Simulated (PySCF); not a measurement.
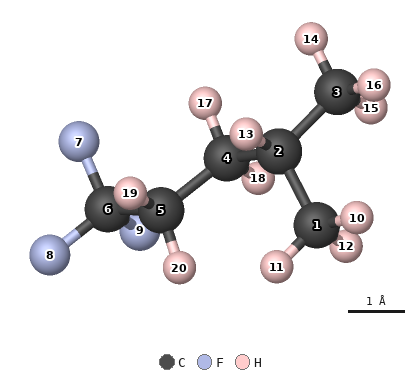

**Figure 1.** The structure (ball-and-stick view, seen at a tilt; atoms are numbered from 1 in the order of the input). Bond lengths as drawn: C–C 1.51 to 1.53 Å, C–F 1.34 Å and C–H 1.09 to 1.10 Å.

# NMR shielding calculation of C6H11F3

C6H11F3, computed with GIAO B97-2/pcSseg-1 NMR shielding, non-relativistic, IEF-PCM acetonitrile (PySCF 2.14.0).

The geometry comes from this level: GFN2-xTB. Figures and captions count atoms from 1; the log counts them from 0 in places.

## Input
```
{"job": {"xc": "B97-2", "basis": "pcSseg-1", "solvent": "acetonitrile", "kind": "nmr", "pop": true}, "charge": 0, "multiplicity": 1}
C      1.665594    -1.102096    -0.217848
C      1.079283     0.249790     0.181652
C      1.933081     1.379715    -0.390478
C     -0.364994     0.408670    -0.305734
C     -1.330017    -0.585848     0.341612
C     -2.756467    -0.297876    -0.072889
F     -3.167084     0.925756     0.295470
F     -3.625658    -1.166831     0.472542
F     -2.932842    -0.372668    -1.401346
H      2.714167    -1.152195     0.065060
H      1.147588    -1.920956     0.274147
H      1.595942    -1.242055    -1.294305
H      1.087459     0.327061     1.274549
H      1.538838     2.349298    -0.095917
H      1.946744     1.330324    -1.476899
H      2.956145     1.303002    -0.031040
H     -0.704605     1.421155    -0.075487
H     -0.395630     0.284507    -1.390357
H     -1.284147    -0.518099     1.430267
H     -1.108546    -1.609978     0.039357
```

The first line tells a small driver script what to run in PySCF; the rest is the geometry in Å.

Run on 1 CPU thread, shared host.

Launched with:
```bash
OMP_NUM_THREADS=1 python <driver script> task.json out
```

## The program's output
```
coarse grid: 16600 points
cycle   1  E = -534.3774972023  dE =  1.015e+00  |g| = 9.590e-01  |ddm| = 3.749e+00
cycle   2  E = -534.2368674751  dE =  1.406e-01  |g| = 1.375e+00  |ddm| = 1.207e+00
cycle   3  E = -534.5405411631  dE = -3.037e-01  |g| = 7.386e-02  |ddm| = 7.021e-01
cycle   4  E = -534.5414908423  dE = -9.497e-04  |g| = 3.718e-02  |ddm| = 7.575e-02
cycle   5  E = -534.5417969294  dE = -3.061e-04  |g| = 4.096e-03  |ddm| = 2.833e-02
cycle   6  E = -534.5418002571  dE = -3.328e-06  |g| = 1.397e-03  |ddm| = 4.547e-03
final grid: 161152 points
cycle   7  E = -534.6003576369  dE = -1.046e-04  |g| = 1.110e-02  |ddm| = 3.634e-02
cycle   8  E = -534.6003455875  dE =  1.205e-05  |g| = 1.425e-02  |ddm| = 1.262e-02
cycle   9  E = -534.6003744423  dE = -2.885e-05  |g| = 8.668e-04  |ddm| = 7.190e-03
cycle  10  E = -534.6003745912  dE = -1.490e-07  |g| = 1.807e-04  |ddm| = 7.139e-04
cycle  11  E = -534.6003745980  dE = -6.715e-09  |g| = 6.257e-05  |ddm| = 1.907e-04
cycle  12  E = -534.6003745989  dE = -9.088e-10  |g| = 8.769e-06  |ddm| = 5.579e-05
```

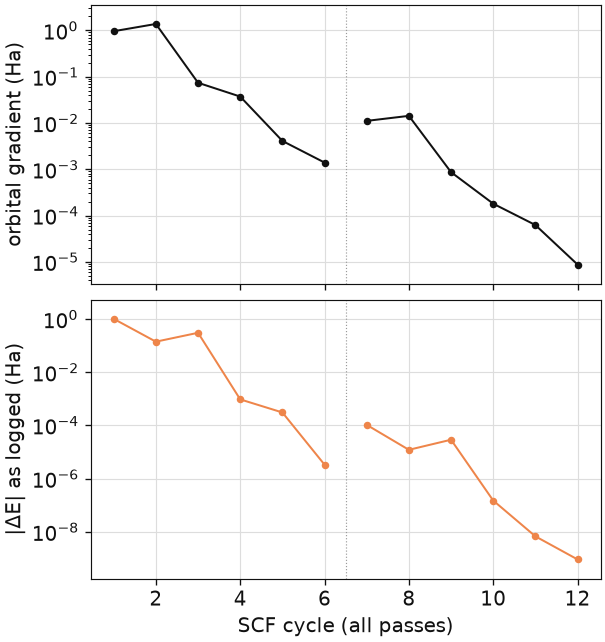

**Figure 2.** Convergence of the self-consistent field: orbital gradient and size of the energy change against the SCF cycle. The dotted line marks the change from a coarse to the final integration grid. The first 6 cycles use a coarse grid, the final grid takes over at cycle 7, and the field converges after 12 cycles in all.

```
converged SCF energy = -534.6003745989

GIAO shielding tensors (ppm)
atom      isotropic    diamagn.    paramagn.     s11        s22        s33       span
  0 C      164.442     248.955     -84.513    149.575    157.590    186.161     36.586
  1 C      154.100     245.729     -91.629    147.073    153.649    161.579     14.505
  2 C      160.439     247.311     -86.872    140.636    153.190    187.490     46.854
  3 C      151.530     252.341    -100.812    136.380    145.577    172.633     36.253
  4 C      149.352     250.437    -101.085    130.145    147.261    170.649     40.504
  5 C       50.006     246.745    -196.739     42.761     46.105     61.152     18.390
  6 F      266.160     474.623    -208.463    175.766    272.438    350.277    174.511
  7 F      255.593     469.578    -213.985    165.086    252.824    348.869    183.782
  8 F      265.915     475.055    -209.140    176.298    272.832    348.613    172.315
  9 H       30.770      30.410       0.360     26.354     28.362     37.593     11.238
 10 H       30.485      31.817      -1.332     25.232     30.022     36.202     10.970
 11 H       31.303      31.692      -0.389     28.090     29.234     36.587      8.497
 12 H       30.342      33.398      -3.056     26.973     28.879     35.176      8.203
 13 H       30.641      30.535       0.106     26.087     28.689     37.148     11.061
 14 H       30.979      30.729       0.250     27.722     29.113     36.101      8.379
 15 H       30.642      29.585       1.057     26.208     28.079     37.639     11.431
 16 H       30.091      34.457      -4.366     24.054     31.958     34.260     10.206
 17 H       30.594      34.495      -3.901     26.048     32.151     33.583      7.535
 18 H       29.696      31.395      -1.698     25.012     30.294     33.784      8.771
 19 H       29.308      31.642      -2.334     24.061     31.211     32.653      8.592
```

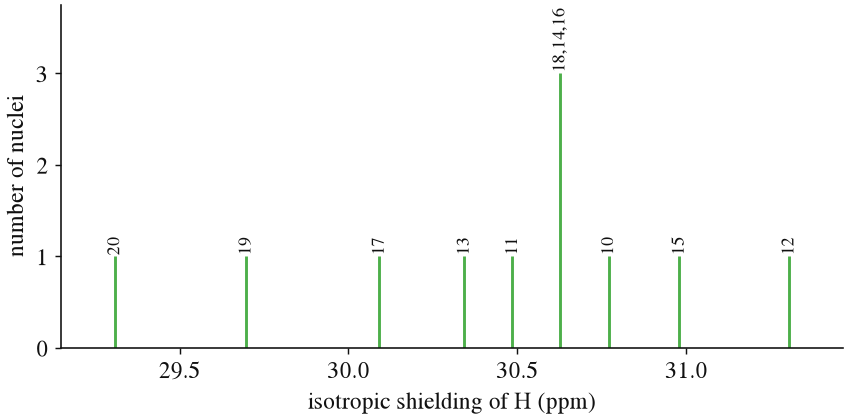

**Figure 3.** Isotropic shieldings of the hydrogen nuclei in this fixed geometry, labelled by atom number; shielding grows to the right, so chemical shift grows to the left. The least shielded is H20 (29.3 ppm), the most shielded H12 (31.3 ppm).

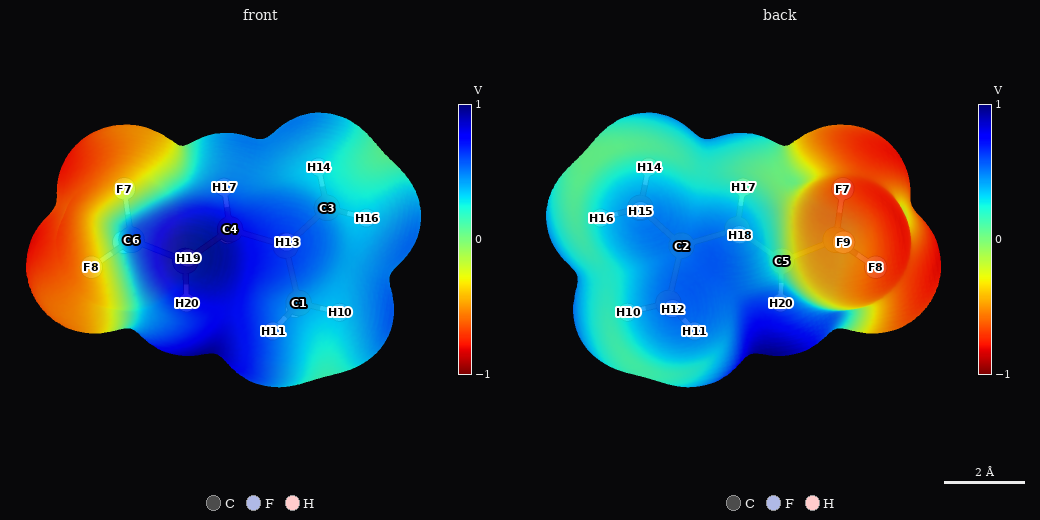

**Figure 4.** The molecular electrostatic potential painted on the density surface at 0.001 e/bohr³, seen face on and from behind; red is negative and blue positive.

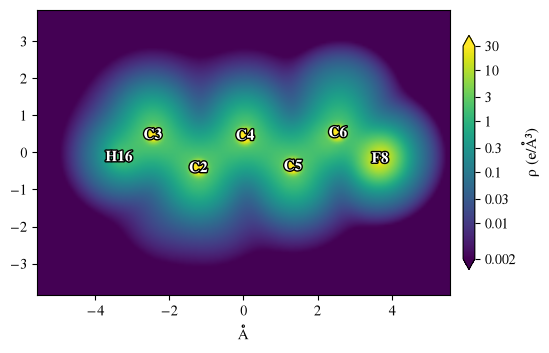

**Figure 5.** Electron density on the plane of atoms C2, C4 and C5. Atoms in the plane: C, F and H.

## Key numbers

```tsv
quantity	value
outcome	converged
total energy	−534.600375 hartree
HOMO	−8.80 eV
LUMO	1.69 eV
dipole moment	2.98 D
isotropic shielding, C	50.0 to 164.4 ppm
isotropic shielding, F	255.6 to 266.2 ppm
isotropic shielding, H	29.3 to 31.3 ppm
wall time	40 s
peak memory	1.2 GiB
```

Hardware: one thread of AMD EPYC 7B13. The machine was shared with other jobs.
